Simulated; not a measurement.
# K on the Au(100) surface

K atoms on one face of an Au(100) slab of four planes, one for every four atoms of the outermost plane. The atoms were relaxed with PBE. Deeper planes are drawn paler.

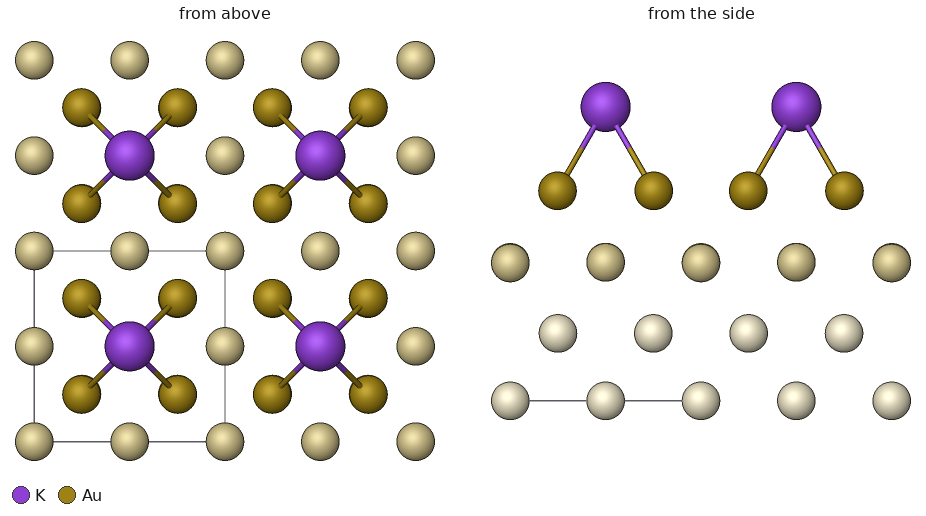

Each K sits in a hollow between four atoms, 2.54 Å above the outermost plane of Au, with K–Au distances of 3.27 Å. Whether another site would be lower in energy isn't told by this run.

The run (relaxation of atoms and DOS, PBE, KAu16, 17 atoms, k-mesh 5×5×1, cutoff 420 eV) took 3.4 min on 4 threads of Arm Neoverse V1, shared host.
